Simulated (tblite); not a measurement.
## Geometry relaxation of C$_{4}$H$_{7}$NS

C$_{4}$H$_{7}$NS, SMILES N#CCCCS, computed with GFN2-xTB geometry optimisation, gas phase (tblite 0.8.0).

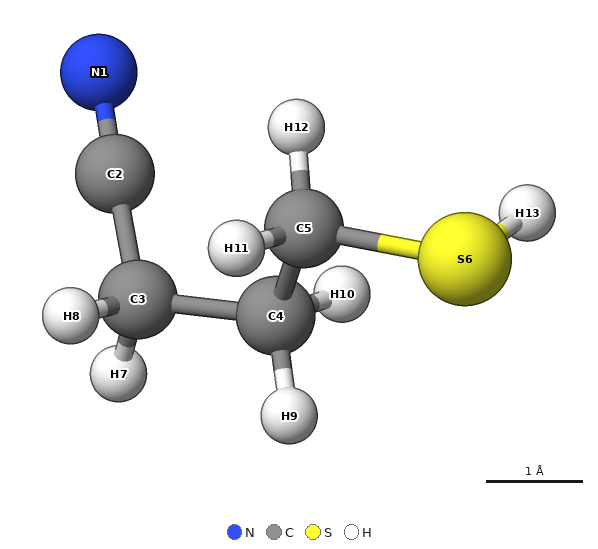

Fig. 1: The starting structure (ball-and-stick view, seen at a tilt; atoms are numbered from 1 in the order of the input). Bond lengths as drawn: C–C 1.47 to 1.54 Å, C–H 1.09 to 1.11 Å, C–N 1.16 Å, C–S 1.81 Å and H–S 1.35 Å.

**Results in brief**

| quantity | value |
| --- | --- |
| outcome | converged |
| total energy | −496.8078 eV |
| hardware | 1 CPU thread, shared host |
| peak memory | 0.18 GiB |

**Input**
```
{"job": {"xc": "GFN2-xTB", "basis": "xTB", "kind": "relax"}, "charge": 0, "multiplicity": 1}
N     -2.461700     0.682600     1.622600
C     -1.970400     0.276200     0.654900
C     -1.300000    -0.256500    -0.536400
C      0.154100     0.189700    -0.640400
C      1.020100    -0.459100     0.460600
S      2.756900     0.007000     0.225400
H     -1.842500     0.117000    -1.427900
H     -1.372100    -1.341800    -0.554200
H      0.536100    -0.112700    -1.619900
H      0.215200     1.275400    -0.566600
H      0.947400    -1.550500     0.403800
H      0.704600    -0.142100     1.453700
H      2.607800     1.315200     0.506700
```

The first line tells a small driver script what to run in tblite; the rest is the geometry in Å.

Launched with:
```bash
OMP_NUM_THREADS=1 python <driver script> task.json out
```

**The program's output**
```
step      E/eV     max force
  0    -496.74062    2.072
  1    -496.71117    5.138
  2    -496.78588    0.422
  3    -496.79172    0.278
  4    -496.79810    0.162
  5    -496.80075    0.143
  6    -496.80233    0.082
  7    -496.80316    0.071
  8    -496.80364    0.052
  9    -496.80402    0.050
 10    -496.80440    0.043
 11    -496.80476    0.043
 12    -496.80506    0.045
 13    -496.80529    0.035
 14    -496.80529    0.035
 15    -496.80538    0.032
 16    -496.80542    0.210
 17    -496.80562    0.070
 18    -496.80569    0.043
 19    -496.80582    0.025
 20    -496.80593    0.040
 21    -496.80601    0.037
 22    -496.80612    0.024
 23    -496.80625    0.029
 24    -496.80639    0.032
 25    -496.80651    0.031
 26    -496.80664    0.036
 27    -496.80678    0.038
 28    -496.80690    0.029
 29    -496.80696    0.016
 30    -496.80699    0.014
 31    -496.80702    0.014
 32    -496.80706    0.019
 33    -496.80710    0.018
 34    -496.80712    0.015
 35    -496.80715    0.015
 36    -496.80719    0.018
 37    -496.80723    0.021
 38    -496.80728    0.022
 39    -496.80732    0.020
 40    -496.80737    0.022
 41    -496.80742    0.023
 42    -496.80746    0.016
 43    -496.80750    0.016
 44    -496.80752    0.015
 45    -496.80755    0.017
 46    -496.80759    0.017
 47    -496.80762    0.015
 48    -496.80765    0.017
 49    -496.80767    0.014
 50    -496.80771    0.019
 51    -496.80773    0.015
 52    -496.80775    0.008
 53    -496.80775    0.007
 54    -496.80776    0.006
 55    -496.80776    0.005
 56    -496.80777    0.005
 57    -496.80777    0.005
 58    -496.80777    0.004
```

**Trajectory as extended XYZ (Å, eV, eV/Å), 12 frames, from step=0 to step=58**
```
13
Properties=species:S:1:pos:R:3:forces:R:3 step=0 energy=-496.74062
N    -2.4617    0.6826    1.6226    0.8460  -0.6730  -1.7680
C    -1.9704    0.2762    0.6549   -0.3010   0.2110   1.0500
C    -1.3000   -0.2565   -0.5364   -0.8140   0.6340   0.0280
C     0.1541    0.1897   -0.6404    0.2960  -0.3520   0.4020
C     1.0201   -0.4591    0.4606   -0.5570   0.2410  -0.4040
S     2.7569    0.0070    0.2254    0.2440   0.1510   0.0950
H    -1.8425    0.1170   -1.4279    0.0740  -0.0720   0.3780
H    -1.3721   -1.3418   -0.5542   -0.0370  -0.1390   0.1920
H     0.5361   -0.1127   -1.6199    0.0460   0.0380   0.0890
H     0.2152    1.2754   -0.5666    0.0370   0.0580   0.0190
H     0.9474   -1.5505    0.4038    0.2170   0.1880  -0.0370
H     0.7046   -0.1421    1.4537   -0.0350   0.0250   0.0160
H     2.6078    1.3152    0.5067   -0.0150  -0.3110  -0.0600
13
Properties=species:S:1:pos:R:3:forces:R:3 step=5 energy=-496.80075
N    -2.4472    0.6733    1.5900   -0.0270   0.0360   0.0800
C    -1.9534    0.2591    0.6471    0.0440  -0.0250  -0.0580
C    -1.3155   -0.2491   -0.5396   -0.0270   0.0550  -0.0680
C     0.1483    0.1864   -0.6328    0.1230  -0.0230   0.0100
C     1.0040   -0.4474    0.4528    0.0420   0.0360  -0.0090
S     2.7641    0.0048    0.2336   -0.0400  -0.0670   0.0390
H    -1.8538    0.1239   -1.4143   -0.0910   0.0240   0.0140
H    -1.3802   -1.3369   -0.5356   -0.0390  -0.1360   0.0230
H     0.5376   -0.1112   -1.6080    0.0280  -0.0100  -0.0340
H     0.2190    1.2730   -0.5635   -0.0340   0.0700   0.0160
H     0.9672   -1.5356    0.3979    0.0670   0.0040  -0.0360
H     0.6995   -0.1387    1.4513   -0.0550   0.0400   0.0290
H     2.6059    1.2988    0.5034    0.0080  -0.0030  -0.0050
13
Properties=species:S:1:pos:R:3:forces:R:3 step=10 energy=-496.80440
N    -2.4428    0.6733    1.5897    0.0220   0.0030  -0.0030
C    -1.9489    0.2588    0.6460    0.0170  -0.0140   0.0070
C    -1.3163   -0.2518   -0.5443    0.0040   0.0140   0.0020
C     0.1529    0.1876   -0.6365   -0.0370  -0.0160  -0.0070
C     1.0048   -0.4436    0.4550   -0.0170   0.0110  -0.0320
S     2.7646   -0.0024    0.2446    0.0100  -0.0030   0.0390
H    -1.8695    0.1266   -1.4098    0.0120  -0.0270   0.0250
H    -1.3872   -1.3442   -0.5331    0.0020   0.0320  -0.0160
H     0.5457   -0.1105   -1.6120    0.0020   0.0280   0.0250
H     0.2135    1.2776   -0.5622   -0.0120  -0.0370  -0.0190
H     0.9804   -1.5320    0.3922   -0.0100   0.0080   0.0110
H     0.6889   -0.1331    1.4516   -0.0180  -0.0130  -0.0250
H     2.6095    1.2942    0.5009    0.0230   0.0130  -0.0050
13
Properties=species:S:1:pos:R:3:forces:R:3 step=15 energy=-496.80538
N    -2.4375    0.6744    1.5920    0.0290  -0.0030  -0.0140
C    -1.9453    0.2585    0.6479    0.0070  -0.0130   0.0280
C    -1.3165   -0.2525   -0.5439    0.0040  -0.0060  -0.0100
C     0.1514    0.1865   -0.6397    0.0080   0.0050   0.0040
C     1.0030   -0.4421    0.4529    0.0040   0.0000  -0.0010
S     2.7663   -0.0047    0.2562   -0.0140   0.0010   0.0190
H    -1.8745    0.1233   -1.4058    0.0030   0.0120  -0.0170
H    -1.3892   -1.3437   -0.5369    0.0080  -0.0110   0.0100
H     0.5503   -0.1063   -1.6135   -0.0250  -0.0010  -0.0040
H     0.2081    1.2756   -0.5650    0.0020   0.0080  -0.0080
H     0.9829   -1.5306    0.3917   -0.0240   0.0020   0.0040
H     0.6808   -0.1327    1.4476   -0.0120  -0.0080  -0.0110
H     2.6158    1.2950    0.4988    0.0120   0.0140  -0.0010
13
Properties=species:S:1:pos:R:3:forces:R:3 step=21 energy=-496.80601
N    -2.4276    0.6745    1.5938    0.0030   0.0050   0.0370
C    -1.9407    0.2540    0.6494    0.0060   0.0070  -0.0140
C    -1.3158   -0.2542   -0.5450    0.0040   0.0030   0.0010
C     0.1504    0.1879   -0.6411    0.0220  -0.0040   0.0020
C     1.0002   -0.4414    0.4523    0.0090   0.0050   0.0060
S     2.7652   -0.0040    0.2638   -0.0210  -0.0130   0.0110
H    -1.8718    0.1245   -1.4070   -0.0180  -0.0080  -0.0020
H    -1.3857   -1.3454   -0.5363    0.0020  -0.0080  -0.0140
H     0.5439   -0.1067   -1.6162    0.0130   0.0000  -0.0060
H     0.2084    1.2772   -0.5677   -0.0080  -0.0020  -0.0060
H     0.9753   -1.5302    0.3918    0.0070   0.0120  -0.0070
H     0.6746   -0.1340    1.4464   -0.0120   0.0080  -0.0080
H     2.6191    1.2985    0.4982   -0.0070  -0.0050   0.0000
13
Properties=species:S:1:pos:R:3:forces:R:3 step=26 energy=-496.80664
N    -2.4076    0.6724    1.6043    0.0100  -0.0050  -0.0170
C    -1.9341    0.2543    0.6517    0.0240  -0.0250   0.0090
C    -1.3146   -0.2552   -0.5462   -0.0090   0.0020  -0.0120
C     0.1515    0.1886   -0.6459   -0.0160   0.0090  -0.0050
C     0.9955   -0.4381    0.4529   -0.0110  -0.0040  -0.0090
S     2.7611   -0.0073    0.2790    0.0160   0.0030   0.0020
H    -1.8752    0.1208   -1.4062   -0.0140   0.0100  -0.0060
H    -1.3804   -1.3472   -0.5422   -0.0110   0.0110   0.0190
H     0.5450   -0.1070   -1.6211    0.0130  -0.0010   0.0170
H     0.2059    1.2779   -0.5743    0.0060   0.0090  -0.0080
H     0.9702   -1.5262    0.3892    0.0040  -0.0090   0.0130
H     0.6596   -0.1308    1.4437   -0.0010   0.0020  -0.0070
H     2.6186    1.2984    0.4973   -0.0110  -0.0030   0.0030
13
Properties=species:S:1:pos:R:3:forces:R:3 step=31 energy=-496.80702
N    -2.3921    0.6697    1.6090    0.0060  -0.0090   0.0010
C    -1.9252    0.2500    0.6540   -0.0050   0.0130   0.0020
C    -1.3146   -0.2553   -0.5496    0.0040   0.0000   0.0000
C     0.1509    0.1903   -0.6498    0.0050  -0.0080  -0.0040
C     0.9913   -0.4366    0.4520    0.0030   0.0010   0.0030
S     2.7594   -0.0087    0.2891   -0.0060   0.0050  -0.0050
H    -1.8807    0.1210   -1.4063    0.0000   0.0040   0.0080
H    -1.3797   -1.3471   -0.5424   -0.0050  -0.0020  -0.0070
H     0.5486   -0.1077   -1.6220    0.0060  -0.0020  -0.0080
H     0.2054    1.2801   -0.5805    0.0030  -0.0070  -0.0020
H     0.9667   -1.5251    0.3906   -0.0050   0.0000   0.0040
H     0.6500   -0.1282    1.4404    0.0040   0.0030   0.0050
H     2.6156    1.2982    0.4977   -0.0080   0.0010   0.0040
13
Properties=species:S:1:pos:R:3:forces:R:3 step=36 energy=-496.80719
N    -2.3845    0.6654    1.6130   -0.0030   0.0060   0.0090
C    -1.9209    0.2507    0.6543    0.0080  -0.0160  -0.0010
C    -1.3140   -0.2549   -0.5513   -0.0030   0.0040   0.0020
C     0.1522    0.1882   -0.6530   -0.0010   0.0020   0.0050
C     0.9900   -0.4364    0.4525   -0.0020  -0.0020  -0.0020
S     2.7574   -0.0072    0.2903    0.0010   0.0030  -0.0020
H    -1.8835    0.1240   -1.4042    0.0090   0.0050  -0.0100
H    -1.3826   -1.3466   -0.5450   -0.0010   0.0050  -0.0060
H     0.5531   -0.1094   -1.6244   -0.0120  -0.0110   0.0080
H     0.2070    1.2780   -0.5845    0.0040   0.0000  -0.0030
H     0.9638   -1.5250    0.3940    0.0020  -0.0010   0.0030
H     0.6482   -0.1252    1.4402    0.0000   0.0030  -0.0070
H     2.6094    1.2988    0.5004   -0.0020   0.0040   0.0030
13
Properties=species:S:1:pos:R:3:forces:R:3 step=42 energy=-496.80746
N    -2.3697    0.6590    1.6218    0.0030  -0.0080  -0.0060
C    -1.9141    0.2463    0.6583   -0.0090   0.0120   0.0030
C    -1.3143   -0.2526   -0.5534   -0.0060  -0.0040  -0.0040
C     0.1531    0.1847   -0.6560   -0.0050  -0.0040  -0.0030
C     0.9878   -0.4365    0.4529    0.0030   0.0060   0.0050
S     2.7537   -0.0021    0.2912    0.0080   0.0010   0.0030
H    -1.8811    0.1334   -1.4048   -0.0090   0.0120   0.0050
H    -1.3872   -1.3438   -0.5549    0.0000  -0.0070  -0.0020
H     0.5516   -0.1211   -1.6255    0.0010  -0.0040  -0.0020
H     0.2124    1.2746   -0.5935    0.0020  -0.0030  -0.0060
H     0.9602   -1.5254    0.4013    0.0120   0.0050  -0.0040
H     0.6445   -0.1185    1.4375   -0.0040  -0.0020   0.0100
H     2.5988    1.3025    0.5072    0.0060  -0.0030   0.0000
13
Properties=species:S:1:pos:R:3:forces:R:3 step=47 energy=-496.80762
N    -2.3626    0.6539    1.6267   -0.0080   0.0020   0.0030
C    -1.9124    0.2451    0.6590    0.0070  -0.0090   0.0010
C    -1.3162   -0.2515   -0.5555    0.0040   0.0060   0.0040
C     0.1529    0.1816   -0.6579    0.0030  -0.0020  -0.0010
C     0.9874   -0.4349    0.4544   -0.0020  -0.0030  -0.0030
S     2.7533    0.0007    0.2929   -0.0060   0.0030   0.0060
H    -1.8834    0.1426   -1.4032    0.0000  -0.0060   0.0030
H    -1.3912   -1.3430   -0.5616   -0.0100   0.0110  -0.0040
H     0.5510   -0.1303   -1.6257    0.0020  -0.0010   0.0000
H     0.2156    1.2717   -0.6010   -0.0040  -0.0040  -0.0060
H     0.9639   -1.5238    0.4046   -0.0020  -0.0020   0.0010
H     0.6420   -0.1157    1.4383    0.0030  -0.0040  -0.0040
H     2.5953    1.3040    0.5113    0.0120   0.0090   0.0000
13
Properties=species:S:1:pos:R:3:forces:R:3 step=52 energy=-496.80775
N    -2.3584    0.6492    1.6308   -0.0040  -0.0030   0.0020
C    -1.9093    0.2426    0.6618   -0.0020   0.0040   0.0020
C    -1.3170   -0.2495   -0.5564   -0.0010  -0.0030   0.0020
C     0.1532    0.1783   -0.6604    0.0010   0.0020  -0.0020
C     0.9867   -0.4341    0.4550    0.0020   0.0000  -0.0020
S     2.7522    0.0045    0.2970    0.0060   0.0010   0.0010
H    -1.8851    0.1498   -1.4011    0.0020   0.0030   0.0020
H    -1.3977   -1.3401   -0.5685   -0.0020  -0.0070   0.0020
H     0.5506   -0.1391   -1.6266    0.0030  -0.0030  -0.0010
H     0.2175    1.2684   -0.6098    0.0030   0.0050   0.0010
H     0.9660   -1.5233    0.4074   -0.0020  -0.0010  -0.0020
H     0.6399   -0.1149    1.4382   -0.0050   0.0030  -0.0040
H     2.5971    1.3087    0.5148   -0.0010  -0.0010   0.0000
13
Properties=species:S:1:pos:R:3:forces:R:3 step=58 energy=-496.80777
N    -2.3592    0.6477    1.6317   -0.0010  -0.0020  -0.0020
C    -1.9091    0.2425    0.6625   -0.0010   0.0010   0.0030
C    -1.3170   -0.2495   -0.5559    0.0010   0.0020   0.0000
C     0.1536    0.1779   -0.6611    0.0000  -0.0010  -0.0020
C     0.9871   -0.4339    0.4545   -0.0010   0.0000   0.0010
S     2.7529    0.0051    0.2981   -0.0010  -0.0010   0.0010
H    -1.8847    0.1515   -1.4001    0.0000  -0.0010   0.0010
H    -1.3993   -1.3402   -0.5685    0.0020   0.0030   0.0010
H     0.5509   -0.1410   -1.6269   -0.0010   0.0000  -0.0030
H     0.2185    1.2681   -0.6113    0.0010  -0.0010  -0.0010
H     0.9660   -1.5231    0.4072    0.0020   0.0000  -0.0010
H     0.6385   -0.1141    1.4368    0.0000   0.0020   0.0020
H     2.5975    1.3094    0.5153   -0.0010  -0.0020   0.0000
```

The GFN2-xTB geometry optimisation behind this (13 atoms in its input) took 0.26 s of wall time on one thread of Arm Neoverse V1. The machine was shared with other jobs.
